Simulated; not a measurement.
# InGaAs₂: crystal structure

InGaAs₂ in the tetragonal space group P4̄m2, a = 4.101 Å and c = 17.553 Å. This is the relaxed structure, by LDA.

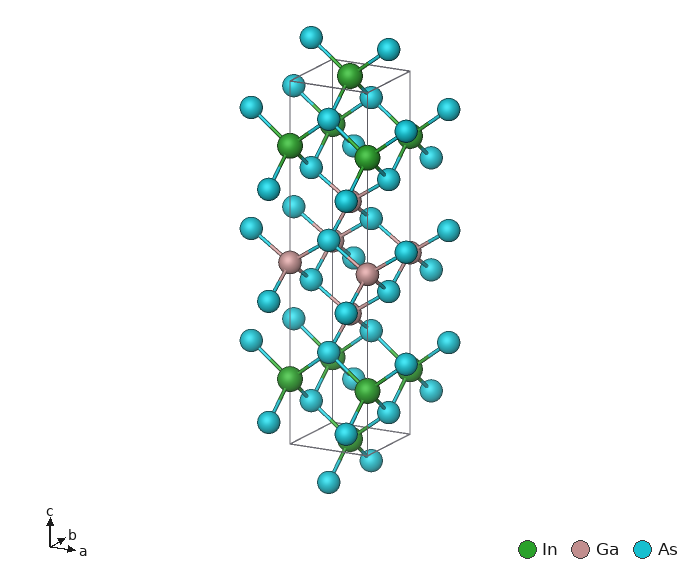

The frame is the conventional cell. Atoms beyond the cell are drawn where they complete the neighbours of those inside.

Around each In lie four As, at the corners of a tetrahedron, 2.58–2.59 Å away. Each Ga has four As neighbours, 2.45–2.46 Å away, at the corners of a tetrahedron. The InAs₄ tetrahedra share corners with one another. The GaAs₄ tetrahedra share corners with one another. The bonds link all atoms into one three-dimensional net.

With 3 formula units in a cell of 295.2 Å³ the density is 5.64 g/cm³. This arrangement was built for the calculation; it isn't taken from a measured crystal.

Measured cost: 25 s on 4 threads of Arm Neoverse V1, shared host (cell relaxation, LDA, InGaAs2, 12 atoms, k-mesh 8×8×2, cutoff 420 eV).
